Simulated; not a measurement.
**Single-point calculation, with input and output: Al4BP4 (part 1 of 2)**

System: Al4BP4 (slab, 9 atoms in the cell).
Method: DFT PBE+D3(BJ), scalar-relativistic, plane waves, PAW, PAW set soft_1, spin-polarised.

Figures and captions count atoms from 1; the log counts them from 0 in places.

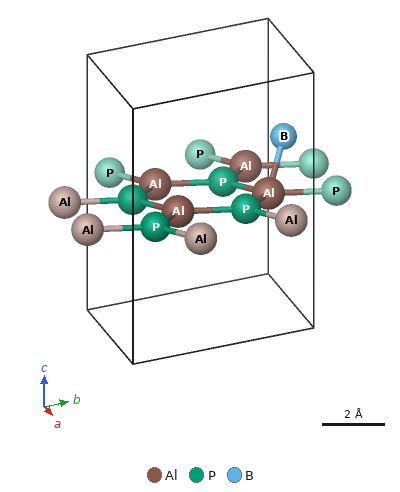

The input geometry (ball-and-stick view of the cell of the calculation, with the vacuum cut short, seen slightly off an axis; neighbours outside the cell are drawn fainter). An atom can appear more than once, as a periodic image.

### Results in brief

| quantity | value |
| --- | --- |
| outcome | converged |
| electrons treated | 35 |
| free energy | −5325.8936 eV |
| work function, top face | 4.63 eV |
| work function, bottom face | 4.29 eV |
| Fermi energy | −2.425 eV |
| gap on the k-point mesh | 0.29 eV |
| net moment of the cell | 1.00 μB |
| integrated absolute moment | 1.07 μB |
| work function (upper face) | 4.63 eV |
| largest force (length of the vector) | 0.924 eV/Å |
| hardware | 1 thread of Arm Neoverse V1, 24 GiB of memory available, shared host |
| wall time | 1.9 min |
| peak memory | 1.1 GiB |

### Remarks

Warnings of the run: the state was not tested for a lower one; the exchange-correlation potential is rough where the density is thin.

### Input
```yaml
crystal:
  lattice:
    - [7.8526112915, -1.0e-10, 0.0]
    - [-3.9263056457, 6.8005608646, 0.0]
    - [0.0, 0.0, 17.0087508995]
  atoms:
    - { symbol: Al, position: [0.1666666667, 0.3333333333, 0.2356875542] }
    - { symbol: Al, position: [0.1666666667, 0.8333333333, 0.2356875542] }
    - { symbol: Al, position: [0.6666666667, 0.3333333333, 0.2356875542] }
    - { symbol: Al, position: [0.6666666667, 0.8333333333, 0.2356875542] }
    - { symbol: P, position: [0.3333333333, 0.1666666667, 0.2351730602] }
    - { symbol: P, position: [0.3333333333, 0.6666666667, 0.2351730602] }
    - { symbol: P, position: [0.8333333333, 0.1666666667, 0.2351730602] }
    - { symbol: P, position: [0.8333333333, 0.6666666667, 0.2351730602] }
    - { symbol: B, position: [0.5555555556, -0.0555555556, 0.328580913], spin: 1.0 }
basis:
  ecutwfc: 420
kpoints:
  mp_grid: { grid: [6, 6, 1] }
hamiltonian:
  xc: pbe
  pseudopotentials: { kind: paw, paw: { folder: soft_1 } }
  dispersion: d3bj
scf:
  occupations: { method: gaussian, width: 0.05 }
output:
  forces: true
  eigenvalues: true
  populations: true
  write_density: true
  write_potential: true
  elf: true
  volumetric_format: npy
magnetization:
  spin_polarized: true
efield:
  axis: 3
  dipole_correction: true
  ramp_width: 0.04
```

Command:
```bash
dft run input.yaml --threads 1 --pin off --max-ram 3072MiB --backend cpu --events-out ev --progress --plain --runs-dir out
```

### Log
```
Engine: dft, aarch64-unknown-linux-gnu
Pseudopotentials: kind: paw
Pseudopotential: Al, paw, valence charge 3, recommended cutoff 420 eV (normal), [file]
Pseudopotential: P, paw, valence charge 5, recommended cutoff 420 eV (normal), [file]
Pseudopotential: B, paw, valence charge 3, recommended cutoff 420 eV (normal), [file]
Functional definition: PBE
  parameter kappa = 0.804
  parameter beta = 0.06672455060314922
  exchange = pbe_x(kappa = kappa, mu = beta*pi^2/3)
  correlation = pbe_c(beta = beta)
Crystal: 9 atoms, lattice volume = 908.304 Å³
Basis set: ecut = 420 eV, 17751 PW (Γ), exchange–correlation on 108×108×240 points (8 copies of the dense FFT grid, shifted against one another)
Bands: 27, of which v1, the nominal top of the filled ones, is band 18 counted from 1 (17 counted from 0)
Symmetry: 2 space group operations
k-points: 13 of 36 (time reversal used)
Non-local potential: Al, projectors of the file, l = 0: 2, l = 1: 2, l = 2: 1
Non-local potential: P, projectors of the file, l = 0: 2, l = 1: 2, l = 2: 1
Non-local potential: B, projectors of the file, l = 0: 2, l = 1: 2, l = 2: 1
PAW form: soft (Blöchl's): semilocal exchange-correlation on the pseudo side does not see the compensation charge
PAW one-centre angular grid: Al, 110 points (default); XC on 64 Gauss nodes
PAW one-centre angular grid: P, 110 points (default); XC on 64 Gauss nodes
PAW one-centre angular grid: B, 110 points (default); XC on 64 Gauss nodes
Initial density: superposition of atomic densities (neutral atoms: chi_scale 0, normalization atom)
Starting moments: Σ|m| = 1 μB on 1 of 9 sites
Initial wavefunctions: pseudopotential atomic-orbital guess
Functional: x = pbe(κ = 0.804, μ = 0.2195149727645171), c = pbe(β = 0.06672455060314922)
SCF iter   1: F=—  HF=-5328.235982 eV  |F-HF|=—  |Δ(HF+E_count)|=         —  Δρ=1.18e-2 (↑1.18e-2 ↓1.12e-2)  dr2=8.26e0  dr2_m=5.22e-2  M=0.999 μB ∫|m|=1.120 μB  β_m=0.30  ethr=3.10e-3  p=-0.000 e·Å  D=-1.64e-8 V/Å  ΔV_dip=0.00 eV  dr2_dipole=6.52e-3  V_vac-E_F(+/−)=6.10/6.10 eV  ⟨swp⟩=10.6  Hψ=5229  notcnv=0  defer=5
efield: sawtooth ramp at fractional position 0.7619 (placed from the atoms, in the widest stretch of the axis that holds none; the zero of the levels goes with the place), width 0.0400; the density the first Hamiltonian is built on has a dipole p = -0.000 e·Å; the dipole correction subtracts the counter field D = -1.64e-8 V/Å, which shifts the + side's vacuum level by +0.00 eV against the − side's; the planar-averaged density in the ramp window peaks in size at 7.4e-8 e/Å³
preconditioner: auto → Resta (q_TF=auto, 1.586 Å⁻¹)  ε∞=1.9  [insulator: Δε(μ)=0.140 eV  Ē_g=7.570 eV  σ=0.050 eV  W_gap=0.95  n_scr=50 (ndim 8)  ℏωp=7.1 eV  f_vac=0.646  D(μ)=0.19/eV (n_scr^D=0)  ε∞_Penn≈1.9  vacuum switching on, ρ_ref=4.2e-3 e/Å³]
spin=Collinear: Resta preconditioning applied to the charge; magnetization (m = ρ↑ − ρ↓) channel mixes plain (no charge-response kernel on spin).
SCF iter   2: F=—  HF=-5326.463600 eV  |F-HF|=—  |Δ(HF+E_count)|=    1.77e0  Δρ=7.17e-3 (↑7.17e-3 ↓6.81e-3)  dr2=2.40e0  dr2_m=2.66e-2  M=1.000 μB ∫|m|=1.122 μB  β_m=0.30  ethr=3.10e-3  p=-0.047 e·Å  D=-9.30e-3 V/Å  ΔV_dip=0.16 eV  dr2_dipole=2.93e-3  V_vac-E_F(+/−)=5.57/5.41 eV  ⟨swp⟩=3.0  Hψ=1618  notcnv=0  defer=66  κ⁻¹=1.0e0(r=1)
SCF iter   3: F=—  HF=-5325.878240 eV  |F-HF|=—  |Δ(HF+E_count)|=   5.85e-1  Δρ=3.16e-3 (↑3.16e-3 ↓2.97e-3)  dr2=2.44e-1  dr2_m=1.41e-2  M=1.000 μB ∫|m|=1.112 μB  β_m=0.30  ethr=3.10e-3  p=-0.109 e·Å  D=-2.18e-2 V/Å  ΔV_dip=0.37 eV  dr2_dipole=4.57e-4  V_vac-E_F(+/−)=4.94/4.57 eV  ⟨swp⟩=2.4  Hψ=1251  notcnv=0  defer=66  κ⁻¹=1.8e-2(r=2)
SCF iter   4: F=—  HF=-5325.859557 eV  |F-HF|=—  |Δ(HF+E_count)|=   1.87e-2  Δρ=1.41e-3 (↑1.41e-3 ↓1.33e-3)  dr2=2.95e-2  dr2_m=8.77e-3  M=1.000 μB ∫|m|=1.111 μB  β_m=0.30  ethr=6.97e-4  p=-0.092 e·Å  D=-1.83e-2 V/Å  ΔV_dip=0.31 eV  dr2_dipole=3.27e-4  V_vac-E_F(+/−)=4.73/4.42 eV  ⟨swp⟩=3.2  Hψ=1277  notcnv=0  defer=69  κ⁻¹=8.4e-3(r=3)
SCF iter   5: F=—  HF=-5325.871366 eV  |F-HF|=—  |Δ(HF+E_count)|=   1.18e-2  Δρ=9.53e-4 (↑9.53e-4 ↓8.17e-4)  dr2=4.84e-3  dr2_m=5.60e-3  M=1.000 μB ∫|m|=1.107 μB  β_m=0.30  ethr=8.43e-5  p=-0.101 e·Å  D=-2.01e-2 V/Å  ΔV_dip=0.34 eV  dr2_dipole=7.29e-7  V_vac-E_F(+/−)=4.66/4.32 eV  ⟨swp⟩=2.3  Hψ=1096  notcnv=0  defer=73  κ⁻¹=5.0e-4(r=4)
SCF iter   6: F=—  HF=-5325.879743 eV  |F-HF|=—  |Δ(HF+E_count)|=   8.38e-3  Δρ=6.72e-4 (↑6.72e-4 ↓6.45e-4)  dr2=6.25e-4  dr2_m=3.47e-3  M=1.000 μB ∫|m|=1.105 μB  β_m=0.30  ethr=1.38e-5  p=-0.102 e·Å  D=-2.04e-2 V/Å  ΔV_dip=0.35 eV  dr2_dipole=1.07e-8  V_vac-E_F(+/−)=4.65/4.30 eV  ⟨swp⟩=2.0  Hψ=995  notcnv=0  defer=73  κ⁻¹=9.4e-5(r=5)
SCF iter   7: F=—  HF=-5325.884473 eV  |F-HF|=—  |Δ(HF+E_count)|=   4.73e-3  Δρ=5.39e-4 (↑5.39e-4 ↓5.07e-4)  dr2=2.02e-4  dr2_m=2.24e-3  M=1.000 μB ∫|m|=1.102 μB  β_m=1.20  ethr=1.79e-6  p=-0.102 e·Å  D=-2.04e-2 V/Å  ΔV_dip=0.35 eV  dr2_dipole=3.94e-7  V_vac-E_F(+/−)=4.65/4.30 eV  ⟨swp⟩=2.0  Hψ=1165  notcnv=0  defer=73
Mixer restart at iter 7: flushing history
spin-set hold released at iteration 7 (site moments contracting): the magnetisation degrees of freedom join the quasi-Newton model from the next iteration; the mixer history was flushed
SCF iter   8: F=—  HF=-5325.892802 eV  |F-HF|=—  |Δ(HF+E_count)|=   8.33e-3  Δρ=1.99e-4 (↑1.99e-4 ↓1.41e-4)  dr2=2.92e-4  dr2_m=1.98e-4  M=1.000 μB ∫|m|=1.094 μB  β_m=1.20  ethr=5.77e-7  p=-0.102 e·Å  D=-2.03e-2 V/Å  ΔV_dip=0.35 eV  dr2_dipole=1.80e-6  V_vac-E_F(+/−)=4.64/4.30 eV  ⟨swp⟩=3.6  Hψ=1663  notcnv=0  defer=73  κ⁻¹=1.0e0(r=1)
density mixer auto → broyden: gapped, with many states about μ (density of states about μ 0.33 of a free-electron gas's, 50 screened modes)
SCF iter   9: F=—  HF=-5325.893479 eV  |F-HF|=—  |Δ(HF+E_count)|=   6.77e-4  Δρ=9.27e-5 (↑9.27e-5 ↓8.99e-5)  dr2=1.52e-4  dr2_m=3.87e-5  M=1.000 μB ∫|m|=1.082 μB  β_m=1.20  ethr=5.77e-7  p=-0.101 e·Å  D=-2.01e-2 V/Å  ΔV_dip=0.34 eV  dr2_dipole=2.75e-7  V_vac-E_F(+/−)=4.64/4.30 eV  ⟨swp⟩=2.3  Hψ=1094  notcnv=0  defer=73  κ⁻¹=7.6e-2(r=2)
SCF iter  10: F=—  HF=-5325.893571 eV  |F-HF|=—  |Δ(HF+E_count)|=   9.24e-5  Δρ=4.50e-5 (↑4.40e-5 ↓4.50e-5)  dr2=4.85e-5  dr2_m=4.94e-6  M=1.000 μB ∫|m|=1.074 μB  β_m=1.20  ethr=4.36e-7  p=-0.101 e·Å  D=-2.02e-2 V/Å  ΔV_dip=0.34 eV  dr2_dipole=1.89e-7  V_vac-E_F(+/−)=4.64/4.29 eV  ⟨swp⟩=2.0  Hψ=1061  notcnv=0  defer=73  κ⁻¹=2.8e-2(r=3)
SCF iter  11: F=—  HF=-5325.893586 eV  |F-HF|=—  |Δ(HF+E_count)|=   1.50e-5  Δρ=1.87e-5 (↑1.57e-5 ↓1.87e-5)  dr2=7.79e-6  dr2_m=4.45e-7  M=1.000 μB ∫|m|=1.070 μB  β_m=1.20  ethr=1.38e-7  p=-0.101 e·Å  D=-2.02e-2 V/Å  ΔV_dip=0.34 eV  dr2_dipole=3.92e-8  V_vac-E_F(+/−)=4.63/4.29 eV  ⟨swp⟩=2.1  Hψ=1146  notcnv=0  defer=78  κ⁻¹=3.1e-3(r=4)
SCF iter  12: F=—  HF=-5325.893579 eV  |F-HF|=—  |Δ(HF+E_count)|=   7.29e-6  Δρ=1.12e-5 (↑7.62e-6 ↓1.12e-5)  dr2=1.28e-6  dr2_m=4.76e-7  M=1.000 μB ∫|m|=1.071 μB  β_m=1.20  ethr=2.23e-8  p=-0.101 e·Å  D=-2.01e-2 V/Å  ΔV_dip=0.34 eV  dr2_dipole=9.66e-9  V_vac-E_F(+/−)=4.63/4.29 eV  ⟨swp⟩=2.0  Hψ=984  notcnv=0  defer=78  κ⁻¹=3.4e-4(r=5)
SCF iter  13: F=—  HF=-5325.893583 eV  |F-HF|=—  |Δ(HF+E_count)|=   3.75e-6  Δρ=4.01e-6 (↑2.71e-6 ↓4.01e-6)  dr2=2.75e-7  dr2_m=5.03e-8  M=1.000 μB ∫|m|=1.072 μB  β_m=1.20  ethr=3.64e-9  p=-0.101 e·Å  D=-2.01e-2 V/Å  ΔV_dip=0.34 eV  dr2_dipole=1.66e-10  V_vac-E_F(+/−)=4.63/4.29 eV  ⟨swp⟩=3.1  Hψ=1368  notcnv=0  defer=78  κ⁻¹=8.0e-5(r=6)
SCF iter  14: F=—  HF=-5325.893583 eV  |F-HF|=—  |Δ(HF+E_count)|=   5.20e-7  Δρ=1.44e-6 (↑1.44e-6 ↓1.26e-6)  dr2=6.42e-8  dr2_m=9.75e-10  M=1.000 μB ∫|m|=1.072 μB  β_m=1.20  ethr=2.86e-10  p=-0.101 e·Å  D=-2.01e-2 V/Å  ΔV_dip=0.34 eV  dr2_dipole=4.11e-11  V_vac-E_F(+/−)=4.63/4.29 eV  ⟨swp⟩=26.0  Hψ=7793  notcnv=0  κ⁻¹=2.5e-5(r=7)
SCF iter  15: F=-5325.893583 eV  HF=-5325.893583 eV  |F-HF|=1.88e-8  |Δ(HF+E_count)|=   3.20e-8  Δρ=8.24e-7 (↑6.89e-7 ↓8.24e-7)  dr2=1.83e-8  dr2_m=2.06e-10  M=1.000 μB ∫|m|=1.072 μB  ethr=1.83e-10  p=-0.101 e·Å  D=-2.01e-2 V/Å  ΔV_dip=0.34 eV  dr2_dipole=3.45e-11  V_vac-E_F(+/−)=4.63/4.29 eV  ⟨swp⟩=9.7  Hψ=4323  notcnv=0
SCF 1 converged in 15 iterations: F = -5325.893583 eV  dr2 = 1.83e-8
  greatest PAW one-centre occupation: 0.776 electrons in one spin orbital (limit 2), on the P atom at site 6 (counted from 0), in its partial waves of l = 0
```

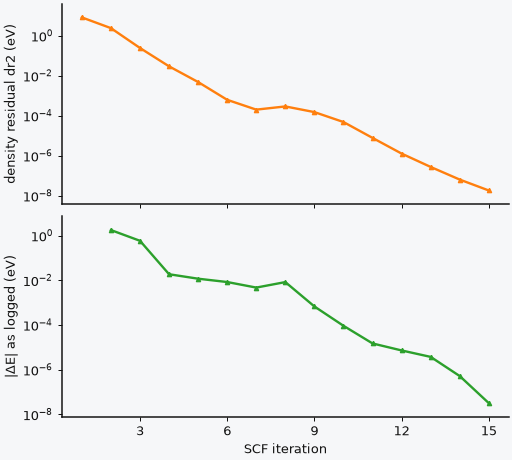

Convergence of the self-consistent field: density residual dr2 and size of the energy change against the SCF iteration. The residual falls almost steadily, with no more than small rises.
